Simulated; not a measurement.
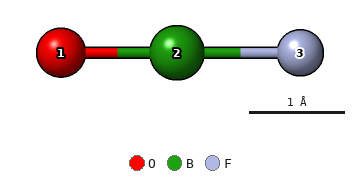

The starting structure (ball-and-stick view, seen on its broad side; atoms are numbered from 1 in the order of the input). Bond lengths as drawn: B–F 1.30 Å and B–O 1.22 Å.

Geometry relaxation, with input and output: BOF

System: BOF, SMILES O=BF.
Method: RHF/def2-SVPD.

Figures and captions count atoms from 1; the log counts them from 0 in places.

### Input
```yaml
crystal:
  periodic: [false, false, false]
  atoms:
    - { symbol: O, position_ang: [0.995048, -0.571974, 0.48575] }
    - { symbol: B, position_ang: [0.020809, -0.011959, 0.010158] }
    - { symbol: F, position_ang: [-1.015857, 0.583943, -0.495908] }
basis:
  gaussian: { orbitals: def2-SVPD }
hamiltonian:
  xc: hf
output:
  forces: true
relax:
  f_tol: 0.003
  max_steps: 120
```

Hardware: 1 thread of Arm Neoverse V2, 112 GiB of memory available, shared host.

Launched with:
```bash
dft run input.yaml --threads 1 --pin off --max-ram 2560MiB --backend cpu --events-out ev --progress --plain --runs-dir out
```

### Log
```
The last accepted step is kept in [file] (removed where the run ends without a failure and the disk answers)
Engine: dft, aarch64-unknown-linux-gnu
Functional definition: HF
  exchange = exact_x
  correlation = 0
684 factors; integrals over basis functions are off by at most 3.7e-4 eV
mean field evaluation 1: about -5409.3773 eV, gradient 4.3e1 eV
mean field evaluation 2: about -5409.3775 eV, gradient 4.3e1 eV
mean field evaluation 4: about -5413.0258 eV, gradient 2.9e0 eV
mean field evaluation 8: about -5413.0631 eV, gradient 9.6e-5 eV
mean field -5413.06307622 eV, -198.9263989452 hartree, gradient 1.4e-5 eV, S^2 0.000000; 0 other end points of the search recorded, 0 dependent functions left out
the calculation of the forces begins
reference -5413.06307622 eV, -198.9263989452 hartree; 11, 11 occupied and 55, 55 virtual orbitals, 684 factors
relax step   1: F+E_penalty+E_count = -5413.06307622 eV  Δ(F+E_penalty+E_count) = +0.000e0 eV  max|allowed force component| = 2.492e0 eV/Å  Δτ_max = 0.0000 Å  (31 SCF iters, accepted)
these checks for a lower state are left out or cut short: starts, cluster_reference, orbital_swaps, neighbouring_geometries, increment
684 factors; integrals over basis functions are off by at most 3.6e-4 eV
mean field evaluation 16: about -5413.1320 eV, gradient 2.7e-5 eV
mean field -5413.13203865 eV, -198.9289332678 hartree, gradient 2.7e-5 eV, S^2 0.000000; 0 other end points of the search recorded, 0 dependent functions left out
the calculation of the forces begins
reference -5413.13203865 eV, -198.9289332678 hartree; 11, 11 occupied and 55, 55 virtual orbitals, 684 factors
relax step   2: F+E_penalty+E_count = -5413.13203865 eV  Δ(F+E_penalty+E_count) = -6.896e-2 eV  max|allowed force component| = 3.496e-1 eV/Å  Δτ_max = 0.0265 Å  (25 SCF iters, accepted)
these checks for a lower state are left out or cut short: starts, cluster_reference, orbital_swaps, neighbouring_geometries, increment
684 factors; integrals over basis functions are off by at most 3.5e-4 eV
mean field -5413.13382385 eV, -198.9289988728 hartree, gradient 1.1e-5 eV, S^2 0.000000; 0 other end points of the search recorded, 0 dependent functions left out
the calculation of the forces begins
reference -5413.13382385 eV, -198.9289988728 hartree; 11, 11 occupied and 55, 55 virtual orbitals, 684 factors
relax step   3: F+E_penalty+E_count = -5413.13382385 eV  Δ(F+E_penalty+E_count) = -1.785e-3 eV  max|allowed force component| = 6.015e-2 eV/Å  Δτ_max = 0.0053 Å  (24 SCF iters, accepted)
these checks for a lower state are left out or cut short: starts, cluster_reference, orbital_swaps, neighbouring_geometries, increment
684 factors; integrals over basis functions are off by at most 3.5e-4 eV
mean field -5413.13384345 eV, -198.9289995930 hartree, gradient 9.0e-6 eV, S^2 0.000000; 0 other end points of the search recorded, 0 dependent functions left out
the calculation of the forces begins
reference -5413.13384345 eV, -198.9289995930 hartree; 11, 11 occupied and 55, 55 virtual orbitals, 684 factors
relax step   4: F+E_penalty+E_count = -5413.13384345 eV  Δ(F+E_penalty+E_count) = -1.960e-5 eV  max|allowed force component| = 1.558e-3 eV/Å  Δτ_max = 0.0004 Å  (25 SCF iters, accepted)
684 factors; integrals over basis functions are off by at most 3.5e-4 eV
mean field evaluation 32: about -5413.1338 eV, gradient 9.0e-6 eV
```

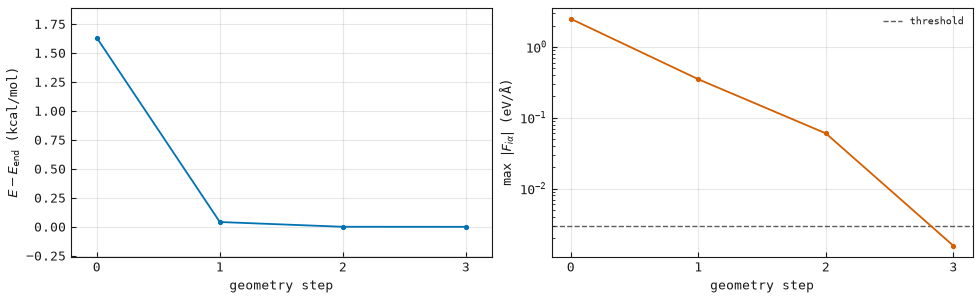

Progress of the relaxation, step by step (the first geometry is step 0 here and step 1 in the log).

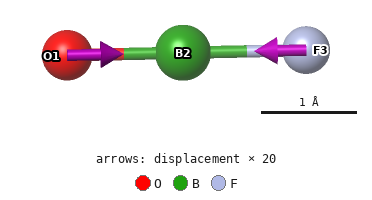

The starting structure with the displacements as pink arrows, magnified 20 times (ball-and-stick view, seen at a tilt). The two geometries are laid on each other by the best rigid fit. The atom that moves furthest after the best rigid fit is O1 (0.030 Å). Largest moves by element: O 0.030 Å, F 0.028 Å, B 0.002 Å. Among the contacts that change: O1–B2 1.220 → 1.188 Å, B2–F3 1.298 → 1.273 Å. The energy falls by 1.63 kcal/mol in 3 geometry steps. Largest force component: 2.5 eV/Å at the start, 0.0016 eV/Å at the end. (Atoms are counted from 1 in the order of the input.)

```
mean field -5413.13384345 eV, -198.9289995930 hartree, gradient 9.0e-6 eV, S^2 0.000000; 1 other end points of the search recorded, 0 dependent functions left out
the calculation of the forces begins
reference -5413.13384345 eV, -198.9289995930 hartree; 11, 11 occupied and 55, 55 virtual orbitals, 684 factors
Total energy: -5413.13384345 eV, -198.9289995930 hartree
Atom 0 at     0.971195    -0.558263     0.474106 Å, force    -0.000939     0.000540    -0.000458 eV/Å
Atom 1 at     0.022676    -0.013032     0.011069 Å, force     0.001558    -0.000895     0.000760 eV/Å
Atom 2 at    -0.993871     0.571305    -0.485175 Å, force    -0.000619     0.000356    -0.000302 eV/Å
Dipole moment:    -0.396356     0.227835    -0.193488 e Å
```

### Trajectory as extended XYZ (Å, eV, eV/Å), 4 frames, from step=1 to step=4
```
3
Properties=species:S:1:pos:R:3:forces:R:3 step=1 energy=-5413.06308
O     0.9950   -0.5720    0.4858   -2.4915   1.4322  -1.2163
B     0.0208   -0.0120    0.0102    1.3315  -0.7654   0.6500
F    -1.0159    0.5839   -0.4959    1.1600  -0.6668   0.5663
3
Properties=species:S:1:pos:R:3:forces:R:3 step=2 energy=-5413.13204
O     0.9739   -0.5598    0.4754   -0.1180   0.0678  -0.0576
B     0.0245   -0.0141    0.0119   -0.2317   0.1332  -0.1131
F    -0.9983    0.5739   -0.4874    0.3496  -0.2010   0.1707
3
Properties=species:S:1:pos:R:3:forces:R:3 step=3 energy=-5413.13382
O     0.9711   -0.5582    0.4741    0.0324  -0.0186   0.0158
B     0.0230   -0.0132    0.0112   -0.0601   0.0346  -0.0294
F    -0.9941    0.5714   -0.4853    0.0277  -0.0159   0.0135
3
Properties=species:S:1:pos:R:3:forces:R:3 step=4 energy=-5413.13384
O     0.9712   -0.5583    0.4741   -0.0009   0.0005  -0.0005
B     0.0227   -0.0130    0.0111    0.0016  -0.0009   0.0008
F    -0.9939    0.5713   -0.4852   -0.0006   0.0004  -0.0003
```

### Results in brief

```json
{"quantity": "outcome", "value": "converged"}
{"quantity": "total energy", "value": "−5413.1338 eV"}
{"quantity": "mean-field energy", "value": "−5413.1338 eV"}
{"quantity": "largest force (length of the vector) at the end", "value": "0.002 eV/Å"}
{"quantity": "wall time", "value": "2.6 s"}
{"quantity": "peak memory", "value": "0.1 GiB"}
```
